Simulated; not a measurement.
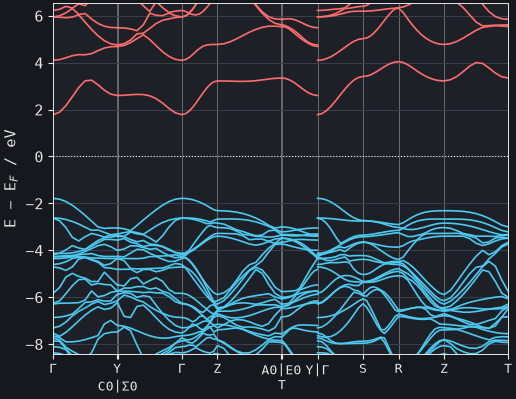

Band structure of Si3GeO8, space group Cmmm, 12 atoms in the cell. Method: DFT PBE, scalar-relativistic, plane waves, PAW, no spin polarisation, 6×6×4 k mesh. Energies are counted from the Fermi level.

The material is gapped. The gap along this path is 3.57 eV and direct: both edges lie at Γ. The top valence level at Γ is a single band, not degenerate (spin aside). The top valence band spans 1.4 eV and the lowest conduction band 2.3 eV. The direct gaps are 6.35 eV at T, 5.54 eV at Z and 6.94 eV at R.

The structure is an invented one, so it need not be a known or stable phase.

The PBE single point behind this (12 atoms in its input) took 84 s of wall time on one thread of Arm Neoverse V1, with a peak memory of 0.65 GiB. The host was shared, so the time is rough. The program was a development build.
